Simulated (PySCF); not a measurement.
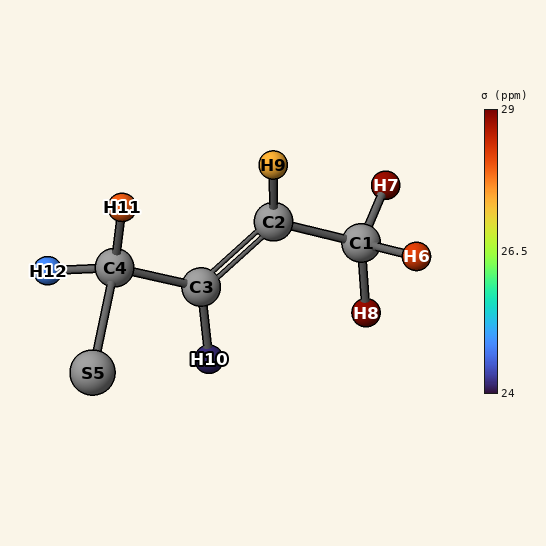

Atoms are coloured by their isotropic NMR shieldings (H only, the others grey). The species has charge −1 and is a spin singlet. Geometry: a frame of a GFN2-xTB molecular-dynamics simulation, not a minimum. Properties computed with GIAO PBE0/pcSseg-1 NMR shielding, non-relativistic, gas phase (PySCF 2.14.0).

List the isotropic NMR shieldings of the H atoms.

```csv
atom,σ (ppm)
H6,28.21
H7,28.80
H8,28.82
H9,27.41
H10,24.19
H11,27.97
H12,24.87
```

The PBE0/pcSseg-1 NMR shielding run behind this (12 atoms in its input) took 22 s of wall time on one thread (processor not recorded).
